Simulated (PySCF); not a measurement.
C$_{3}$H$_{9}$ClO$_{3}$Sn (SnCl(OMe)3)

| atom | x (Å) | y (Å) | z (Å) |
| --- | --- | --- | --- |
| Sn | 0.0128 | -0.0256 | 0.0401 |
| Cl | 0.1132 | -0.0037 | 2.3840 |
| O | 1.8283 | -0.1955 | -0.6763 |
| C | 2.7121 | -1.1734 | -0.1822 |
| H | 2.7850 | -1.1670 | 0.9208 |
| H | 3.7136 | -0.9541 | -0.5857 |
| H | 2.4311 | -2.1918 | -0.5051 |
| O | -0.8044 | 1.6432 | -0.5806 |
| C | -0.3473 | 2.8911 | -0.1177 |
| H | -0.3070 | 2.9497 | 0.9856 |
| H | -1.0558 | 3.6585 | -0.4684 |
| H | 0.6520 | 3.1452 | -0.5146 |
| O | -1.0717 | -1.5426 | -0.5593 |
| C | -2.3942 | -1.7084 | -0.1065 |
| H | -2.4677 | -1.7338 | 0.9964 |
| H | -2.7596 | -2.6747 | -0.4895 |
| H | -3.0690 | -0.9176 | -0.4808 |

Geometry: PBE0-D3(BJ)/def2-SVP; core potentials replace the inner electrons of Sn.

All numbers below come from PBE0/def2-SVPD, SCF density, gas phase, scalar-relativistic core potentials on the heavy atoms (PySCF).

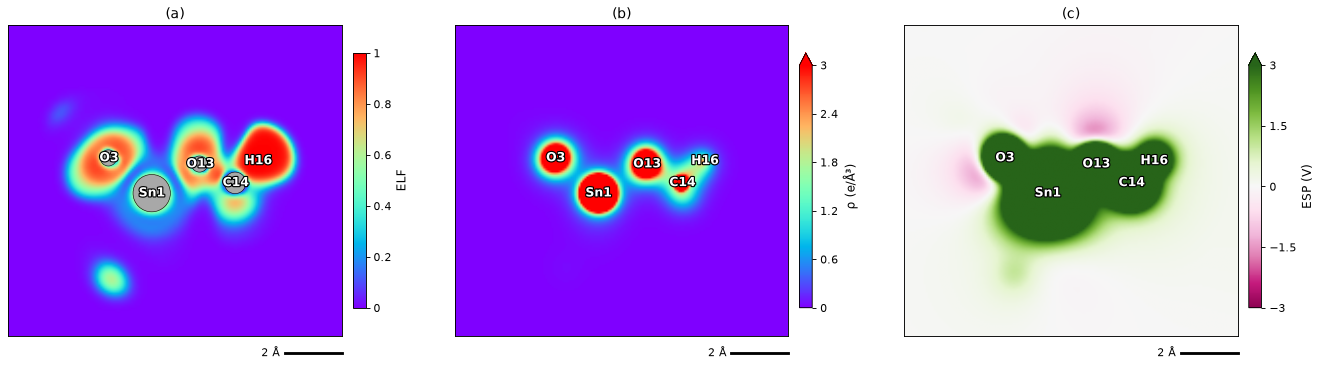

Figure 1. (a) ELF; (b) electron density; (c) electrostatic potential on the plane of atoms Sn1, O13 and C14. Grey discs cover the atomic cores in the ELF map.

> Interpret the plot.

- The section cuts through Sn, O, C and H sites.
- C–O (1.41 Å): ρ is about 2 e/Å³ halfway, with its minimum of 1.7 e/Å³ about 0.5 Å from C; the ELF peaks at about 0.90 between the atoms: a shared but strongly polarised pair.
- Sn–O (1.96 Å): the density is about 0.78 e/Å³ at the midpoint; the ELF peaks at about 0.80 in the valence shell of O, 0.6 Å from its nucleus, and drops to about 0.15 between the two atoms.
- C–H (1.10 Å): ρ is about 2 e/Å³ halfway; the ELF climbs to about 1 towards the hydrogen, as it does in any bond to H (a covalent bond by its length).
- The ELF also peaks beside O3 and O13, away from the bonds: lone-pair regions.
- In this plane, outside the dense part of the molecule, the potential is most negative (−1.5 V) near O13.

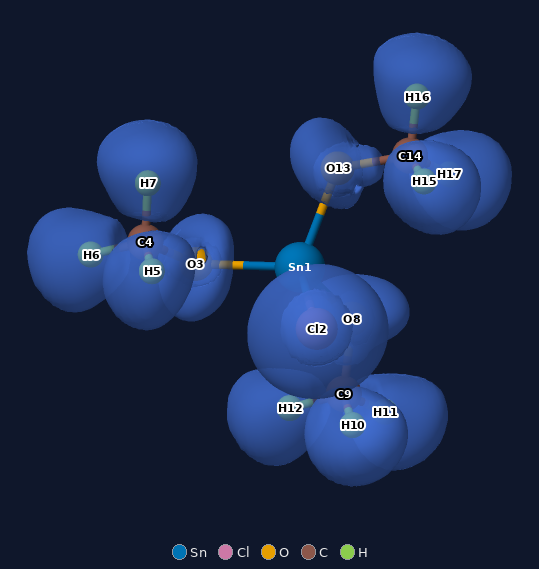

Figure 2. Isosurface of the electron localisation function at 0.75 (blue), seen at a tilt. Only the valence region is drawn (cores and ρ < 0.01 e/Å³ removed).

> What do the ELF domains correspond to?

At this value the surface marks out nine regions around hydrogen nuclei, three regions on O in which the atom's valence shell and bonds are merged and one region wrapped around Cl (its valence shell).

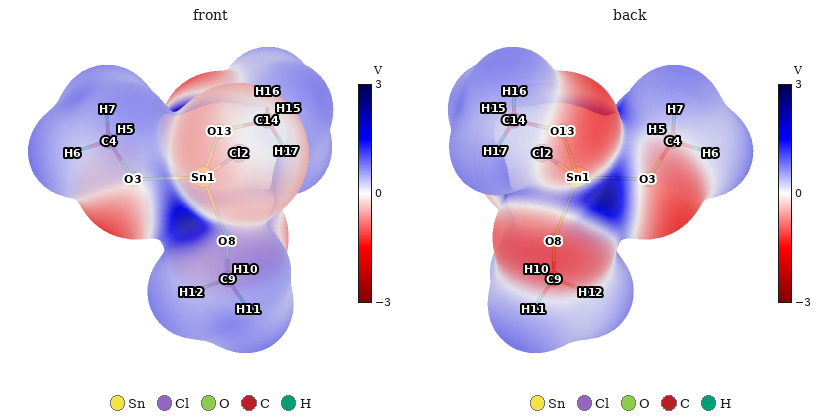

Figure 3. The electrostatic potential painted on the density surface at 0.002 e/bohr³, seen from the front and from behind; the colour scale runs from red (negative) to blue (positive).

> Describe the electrostatic potential map.

The most negative region (about −1.2 V) lies over O3, O8 and O13, the most positive (about +2.1 V) over Sn1.

> What dipole moment does the calculation give?

Its dipole moment is 0.41 D.

Cost: the TDDFT PBE0/def2-SVPD run behind this (17 atoms in its input) took 2.9 min (wall time) on one thread of AMD EPYC, with a peak memory of 1.2 GiB. The host was shared, so the time is rough.
